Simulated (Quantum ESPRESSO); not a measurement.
# 1T-PtSSe, 1 layer: a series in biaxial strain, part 2 of 7

Aim: how the results for 1T-PtSSe, 1 layer change with biaxial strain.

Quantum ESPRESSO 7.5; plane-wave DFT, PBE, GBRV ultrasoft pseudopotentials.

So far. Step 2 (Relaxing cell and ions of the reference):  The last row is no step: it is a fresh SCF in the final cell with a new plane-wave basis, +0 meV from the row before.

## 3. Relaxing the ions, -4 %

The input, m0.relax.in:

```
&control
  prefix = 'm0.relax'
  outdir = './out'
  pseudo_dir = './pseudo'
  nstep = 40
  forc_conv_thr = 0.0003
  calculation = 'relax'
  tstress = .true.
/
&system
  ibrav = 0
  nat = 3
  ntyp = 3
  ecutwfc = 50
  ecutrho = 250
  occupations = 'smearing'
  smearing = 'fd'
  degauss = 0.002
/
&electrons
  conv_thr = 1e-09
  mixing_beta = 0.4
  electron_maxstep = 120
  mixing_mode = 'plain'
/
&ions
/
ATOMIC_SPECIES
  Se  78.9710  se_pbe_v1.uspp.F.UPF
  Pt  195.0840  pt_pbe_v1.4.uspp.F.UPF
  S   32.0600  s_pbe_v1.4.uspp.F.UPF
CELL_PARAMETERS angstrom
  3.51168287232000 0.00000000000000 0.00000000000000
  -1.75584143616000 3.04120657728000 0.00000000000000
  0.00000000000000 0.00000000000000 17.12240764700000
ATOMIC_POSITIONS crystal
  Se  0.666666666700 0.333333333300 0.427764285100
  Pt  0.000000000000 0.000000000000 0.505791192200
  S   0.333333333300 0.666666666700 0.576184778600
K_POINTS automatic
  12 12 1 0 0 0
```

Started as:

```console
$ OMP_NUM_THREADS=1 mpirun -n 8 pw.x -nk 8 -in m0.relax.in > m0.relax.out
```

Log:

```text
[banner, memory and clock lines left out]
Program PWSCF v.7.5 starts
[citation notice left out]

[...]
Message from routine setup:
[...]
bravais-lattice index     =            0
     lattice parameter (alat)  =       6.6361  a.u.
     unit-cell volume          =    1234.0213 (a.u.)^3
     number of atoms/cell      =            3
     number of atomic types    =            3
     number of electrons       =        28.00
     number of Kohn-Sham states=           18
     kinetic-energy cutoff     =      50.0000  Ry
     charge density cutoff     =     250.0000  Ry
     scf convergence threshold =      1.0E-09
     mixing beta               =       0.4000
     number of iterations used =            8  plain     mixing
     energy convergence thresh.=      1.0E-04
     force convergence thresh. =      3.0E-04
     Exchange-correlation=  SLA  PW   PBX  PBC
                           (   1   4   3   4   0   0   0)
     nstep                     =           40

[...]
PseudoPot. # 1 for Se read from file:
     ./pseudo/se_pbe_v1.uspp.F.UPF
     Pseudo is Ultrasoft + core correction, Zval =  6.0
     Generated by new atomic code, or converted to UPF format
     Using radial grid of  877 points,  6 beta functions with:
                l(1) =   0
                l(2) =   0
                l(3) =   1
                l(4) =   1
                l(5) =   2
                l(6) =   2
     Q(r) pseudized with  8 coefficients,  rinner =    1.300   1.300   1.300
                                                       1.300   1.300

     PseudoPot. # 2 for Pt read from file:
     ./pseudo/pt_pbe_v1.4.uspp.F.UPF
     Pseudo is Ultrasoft + core correction, Zval = 16.0
     Generated by new atomic code, or converted to UPF format
     Using radial grid of  985 points,  6 beta functions with:
                l(1) =   0
                l(2) =   0
                l(3) =   1
                l(4) =   1
                l(5) =   2
                l(6) =   2
     Q(r) pseudized with  8 coefficients,  rinner =    1.300   1.300   1.300
                                                       1.300   1.300

     PseudoPot. # 3 for S  read from file:
     ./pseudo/s_pbe_v1.4.uspp.F.UPF
     Pseudo is Ultrasoft + core correction, Zval =  6.0
     Generated by new atomic code, or converted to UPF format
     Using radial grid of  907 points,  6 beta functions with:
                l(1) =   0
                l(2) =   0
                l(3) =   1
                l(4) =   1
                l(5) =   2
                l(6) =   2
     Q(r) pseudized with  8 coefficients,  rinner =    1.300   1.300   1.300
                                                       1.300   1.300

     atomic species   valence    mass     pseudopotential
     Se                6.00    78.97100     Se( 1.00)
     Pt               16.00   195.08400     Pt( 1.00)
     S                 6.00    32.06000     S ( 1.00)

      6 Sym. Ops. (no inversion) found

[...]
number of k points=    19  Fermi-Dirac smearing, width (Ry)=  0.0020
[...]
Dense  grid:    82447 G-vectors     FFT dimensions: (  36,  36, 180)

     Smooth grid:    58783 G-vectors     FFT dimensions: (  30,  30, 150)

     Initial potential from superposition of free atoms

     starting charge      27.4999, renormalised to      28.0000

     negative rho (up, down):  1.890E-01 0.000E+00
     Starting wfcs are   20 randomized atomic wfcs

     per-process dynamical memory:    84.3 Mb

     Self-consistent Calculation

     iteration #  1     ecut=    50.00 Ry     beta= 0.40
     Davidson diagonalization with overlap
     ethr =  1.00E-02,  avg # of iterations =  5.3

     negative rho (up, down):  1.773E-01 0.000E+00

     total energy              =    -277.77637095 Ry
     estimated scf accuracy    <       1.91352324 Ry

     iteration #  2     ecut=    50.00 Ry     beta= 0.40
[...]
negative rho (up, down):  1.789E-01 0.000E+00

[...]
total energy              =    -278.30755749 Ry
     estimated scf accuracy    <       1.03718820 Ry

     iteration #  3     ecut=    50.00 Ry     beta= 0.40
[...]
negative rho (up, down):  1.771E-01 0.000E+00

[...]
total energy              =    -278.45284774 Ry
     estimated scf accuracy    <       0.02069526 Ry

     iteration #  4     ecut=    50.00 Ry     beta= 0.40
[...]
negative rho (up, down):  1.764E-01 0.000E+00

[...]
total energy              =    -278.45562343 Ry
     estimated scf accuracy    <       0.05147917 Ry

     iteration #  5     ecut=    50.00 Ry     beta= 0.40
[...]
negative rho (up, down):  1.755E-01 0.000E+00

[...]
total energy              =    -278.45923627 Ry
     estimated scf accuracy    <       0.00548348 Ry

     iteration #  6     ecut=    50.00 Ry     beta= 0.40
[...]
negative rho (up, down):  1.755E-01 0.000E+00

[...]
total energy              =    -278.46015877 Ry
     estimated scf accuracy    <       0.00235649 Ry

[...]
iteration #  9     ecut=    50.00 Ry     beta= 0.40
[...]
negative rho (up, down):  1.755E-01 0.000E+00

[...]
total energy              =    -278.46063516 Ry
     estimated scf accuracy    <       0.00000156 Ry

     iteration # 10     ecut=    50.00 Ry     beta= 0.40
[...]
negative rho (up, down):  1.755E-01 0.000E+00

[...]
total energy              =    -278.46063549 Ry
     estimated scf accuracy    <       0.00000005 Ry

     iteration # 11     ecut=    50.00 Ry     beta= 0.40
[...]
negative rho (up, down):  1.756E-01 0.000E+00

[...]
total energy              =    -278.46063554 Ry
     estimated scf accuracy    <       0.00000003 Ry

     iteration # 12     ecut=    50.00 Ry     beta= 0.40
[...]
negative rho (up, down):  1.756E-01 0.000E+00

[...]
End of self-consistent calculation

          k = 0.0000 0.0000 0.0000 (  7387 PWs)   bands (ev):

   -53.8936 -53.8936 -53.8594 -15.5315 -13.2159  -6.6861  -6.6861  -6.6001
    -4.1007  -4.1007  -2.1940  -1.5934  -0.8992  -0.8992   2.5853   2.5853
     3.9813   4.5905

          k = 0.0000 0.0962 0.0000 (  7415 PWs)   bands (ev):

   -53.8953 -53.8940 -53.8591 -15.4374 -13.2269  -6.7192  -6.6303  -6.4934
    -4.2256  -4.1661  -2.3746  -1.5799  -0.8721  -0.8656   2.0339   2.4417
     4.1546   4.7540

[...]
the Fermi energy is    -0.2224 ev

!    total energy              =    -278.46063555 Ry
     estimated scf accuracy    <          1.7E-10 Ry
     smearing contrib. (-TS)   =      -0.00000000 Ry
     internal energy E=F+TS    =    -278.46063555 Ry

     The total energy is F=E-TS. E is the sum of the following terms:
     one-electron contribution =    -950.28055723 Ry
     hartree contribution      =     479.04093229 Ry
     xc contribution           =     -95.16891042 Ry
     ewald contribution        =     287.94789982 Ry

     convergence has been achieved in  12 iterations

     negative rho (up, down):  1.756E-01 0.000E+00

     Forces acting on atoms (cartesian axes, Ry/au):

     atom    1 type  1   force =     0.00000000   -0.00000000   -0.05009730
     atom    2 type  2   force =     0.00000000    0.00000000    0.00821061
     atom    3 type  3   force =     0.00000000   -0.00000000    0.04188669

     Total force =     0.065815     Total SCF correction =     0.000040

     Computing stress (Cartesian axis) and pressure

     negative rho (up, down):  1.756E-01 0.000E+00
          total   stress  (Ry/bohr**3)                   (kbar)     P=       40.98
   0.00032851   0.00000000  -0.00000000           48.33        0.00       -0.00
   0.00000000   0.00032851  -0.00000000            0.00       48.33       -0.00
   0.00000000   0.00000000   0.00017871            0.00        0.00       26.29

     BFGS Geometry Optimization
     Energy error            =      4.3E-03 Ry
     Gradient error          =      5.0E-02 Ry/Bohr

     number of scf cycles    =   1
     number of bfgs steps    =   0

     energy             new  =    -278.4606355463 Ry

     new trust radius        =       0.0500972981 bohr
     new conv_thr            =       0.0000000010 Ry

ATOMIC_POSITIONS (crystal)
Se               0.6666666667        0.3333333333        0.4262160012
Pt               0.0000000000        0.0000000000        0.5060449454
S                0.3333333333        0.6666666667        0.5774793093

[...]
NEW-OLD atomic charge density approx. for the potential

     negative rho (up, down):  1.755E-01 0.000E+00

     per-process dynamical memory:    99.7 Mb

[...]
!    total energy              =    -278.46429438 Ry
[...]
Total force =     0.045662     Total SCF correction =     0.000114
[...]
number of bfgs steps    =   1
[...]
energy             new  =    -278.4642943788 Ry
[...]
new trust radius        =       0.0551070279 bohr
[...]
!    total energy              =    -278.46689998 Ry
[...]
Total force =     0.024287     Total SCF correction =     0.000034
[...]
number of bfgs steps    =   2
[...]
energy             new  =    -278.4668999847 Ry
[...]
new trust radius        =       0.0612402239 bohr
[...]
!    total energy              =    -278.46797928 Ry
[...]
Total force =     0.001738     Total SCF correction =     0.000023
[...]
number of bfgs steps    =   3
[...]
energy             new  =    -278.4679792778 Ry
[...]
new trust radius        =       0.0040244336 bohr
[...]
!    total energy              =    -278.46798378 Ry
[...]
Total force =     0.000502     Total SCF correction =     0.000007
[...]
number of bfgs steps    =   4
[...]
energy             new  =    -278.4679837844 Ry
[...]
new trust radius        =       0.0004694254 bohr
[...]
Self-consistent Calculation

     iteration #  1     ecut=    50.00 Ry     beta= 0.40
     Davidson diagonalization with overlap
     ethr =  1.00E-06,  avg # of iterations =  2.0

     Threshold (ethr) on eigenvalues was too large:
     Diagonalizing with lowered threshold

     Davidson diagonalization with overlap
     ethr =  5.69E-10,  avg # of iterations =  4.6

     negative rho (up, down):  1.768E-01 0.000E+00

     total energy              =    -278.46798396 Ry
     estimated scf accuracy    <       0.00000008 Ry

[...]
iteration #  7     ecut=    50.00 Ry     beta= 0.40
[...]
negative rho (up, down):  1.768E-01 0.000E+00

[...]
End of self-consistent calculation

          k = 0.0000 0.0000 0.0000 (  7387 PWs)   bands (ev):

   -53.7183 -53.6777 -53.6777 -15.0975 -13.2169  -6.4164  -6.1152  -6.1152
    -3.8170  -3.8170  -2.3836  -1.6801  -0.7512  -0.7512   2.3150   2.3150
     3.9100   4.6779

          k = 0.0000 0.0962 0.0000 (  7415 PWs)   bands (ev):

   -53.7181 -53.6794 -53.6781 -15.0088 -13.2133  -6.3445  -6.1346  -6.0672
    -3.9382  -3.8754  -2.5033  -1.6651  -0.7921  -0.7262   1.8167   2.1938
     4.0984   4.8015

[...]
the Fermi energy is     0.0624 ev

!    total energy              =    -278.46798398 Ry
     estimated scf accuracy    <          2.4E-12 Ry
     smearing contrib. (-TS)   =      -0.00000000 Ry
     internal energy E=F+TS    =    -278.46798398 Ry

     The total energy is F=E-TS. E is the sum of the following terms:
     one-electron contribution =    -931.45181278 Ry
     hartree contribution      =     469.76450791 Ry
     xc contribution           =     -95.04274520 Ry
     ewald contribution        =     278.26206608 Ry

     convergence has been achieved in   7 iterations

     negative rho (up, down):  1.768E-01 0.000E+00

     Forces acting on atoms (cartesian axes, Ry/au):

     atom    1 type  1   force =     0.00000000   -0.00000000    0.00010552
     atom    2 type  2   force =     0.00000000    0.00000000   -0.00016532
     atom    3 type  3   force =     0.00000000    0.00000000    0.00005981

     Total force =     0.000205     Total SCF correction =     0.000003

     Computing stress (Cartesian axis) and pressure

     negative rho (up, down):  1.768E-01 0.000E+00
          total   stress  (Ry/bohr**3)                   (kbar)     P=       16.59
   0.00016981  -0.00000000   0.00000000           24.98       -0.00        0.00
   0.00000000   0.00016981   0.00000000            0.00       24.98        0.00
   0.00000000   0.00000000  -0.00000119            0.00        0.00       -0.18

     Energy error            =      2.0E-07 Ry
     Gradient error          =      1.7E-04 Ry/Bohr

     bfgs converged in   6 scf cycles and   5 bfgs steps
     (criteria: energy <  1.0E-04 Ry, force <  3.0E-04 Ry/Bohr)

     End of BFGS Geometry Optimization

     Final energy             =    -278.4679839846 Ry

     File ./out/m0.relax.bfgs deleted, as requested
Begin final coordinates

ATOMIC_POSITIONS (crystal)
Se               0.6666666667        0.3333333333        0.4225171243
Pt               0.0000000000        0.0000000000        0.5062375146
S                0.3333333333        0.6666666667        0.5809856169
End final coordinates

[...]
```

Wall time 60 s (8 MPI ranks of Arm Neoverse V1, shared host); peak memory 1 GiB.

The steps of the relaxation:

| step | energy less that of the first step (eV) | largest force (eV/Å) |
| --- | --- | --- |
| 1 | 0.0000 | 1.2881 |
| 2 | -0.0498 | 0.8650 |
| 3 | -0.0852 | 0.4437 |
| 4 | -0.0999 | 0.0363 |
| 5 | -0.1000 | 0.0105 |
| 6 | -0.1000 | 0.0043 |

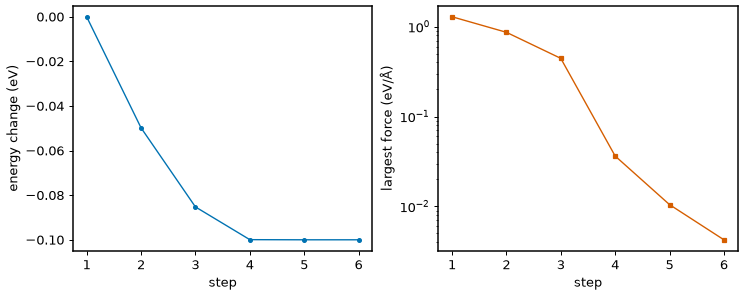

Energy and largest force along the relaxation.

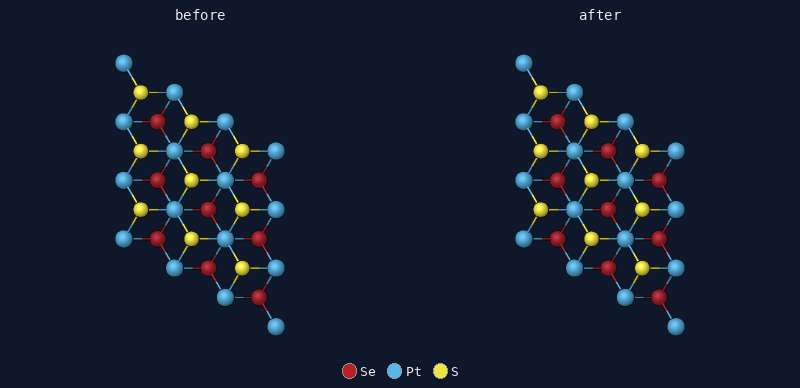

The structure before and after the relaxation, drawn at the same scale.

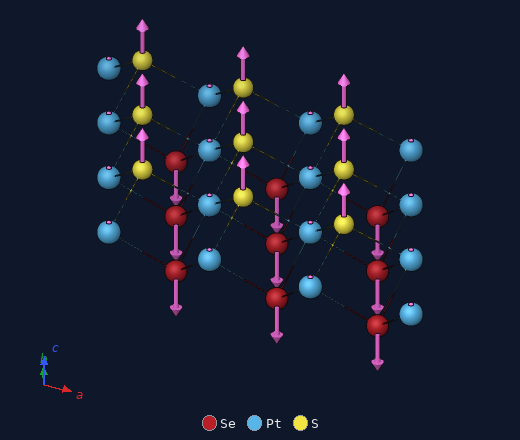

Displacements in the relaxation, exaggerated; the longest in the cell stands for 0.09 Å. 3×3×1 cells are drawn. Some periodic images of atoms are drawn too.

The atoms that moved most (Å):

| atom | dx | dy | dz | length |
| --- | --- | --- | --- | --- |
| Se1 | 0.000 | 0.000 | -0.090 | 0.090 |
| S3 | 0.000 | 0.000 | 0.082 | 0.082 |
| Pt2 | 0.000 | 0.000 | 0.008 | 0.008 |

Final coordinates:

```
CELL_PARAMETERS angstrom
3.51168 0.00000 0.00000
-1.75584 3.04121 0.00000
0.00000 0.00000 17.12241
ATOMIC_POSITIONS crystal
Se 0.66667 0.33333 0.42252
Pt 0.00000 0.00000 0.50624
S 0.33333 0.66667 0.58099
```

The relaxation lowers the energy by 33 meV an atom.

This step gave:

| Quantity | Value |
| --- | --- |
| free energy | -3788.7499 eV |
| Fermi energy | 0.0624 eV |

(Part 2 of 7 ends here.)

[Logs are printed without paths, hosts, clocks, repeated set-up lines and the standing remarks that a program may print on its own settings, such as how far it seeks lower states.]

[Hosts, paths, dates, database ids (printed as entryN), source tags and the programs' standing remarks are cut or masked in the printed files.]

[Maps of the electrostatic potential energy from the unnamed code leave out the sawtooth potential of an applied field or a dipole correction, so their vacuum need not be flat; planar profiles and work functions include it.]
